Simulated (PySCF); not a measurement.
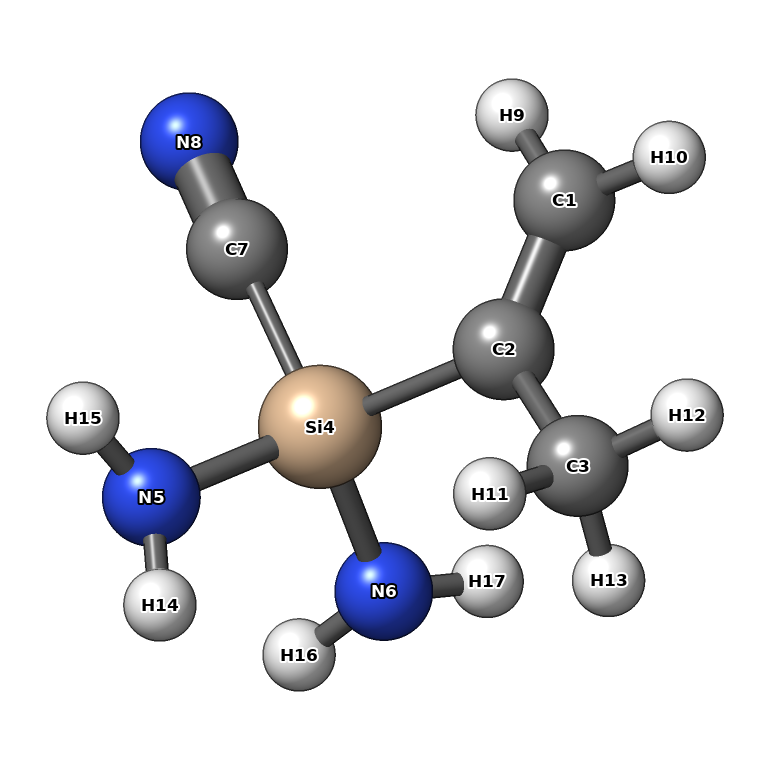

The thickness of each stick grows with its Mayer bond order. Computed geometry: GFN2-xTB optimisation. No frequency run is at hand to confirm it as a minimum. Computed with PBE0/pcSseg-1 (PySCF 2.14.0).

List the Mayer bond orders of C1–C2, C2–C3, C2–Si4, Si4–N5, Si4–N6, Si4–C7, C7–N8 (bonds between heavy atoms, one of each equivalent set).

| bond | Mayer order | length (Å) |
| --- | --- | --- |
| C1–C2 | 1.98 | 1.326 |
| C2–C3 | 1.05 | 1.500 |
| C2–Si4 | 0.80 | 1.894 |
| Si4–N5 | 1.09 | 1.724 |
| Si4–N6 | 1.07 | 1.724 |
| Si4–C7 | 0.74 | 1.878 |
| C7–N8 | 2.92 | 1.145 |

The geometry is semi-empirical. Around Si such bond lengths and angles can be off by a tenth of an ångström or more and by several degrees, and values that hang on the shape move with them.

The PBE0/pcSseg-1 NMR shielding run behind this (17 atoms in its input) took 52 s of wall time on one thread (processor not recorded).
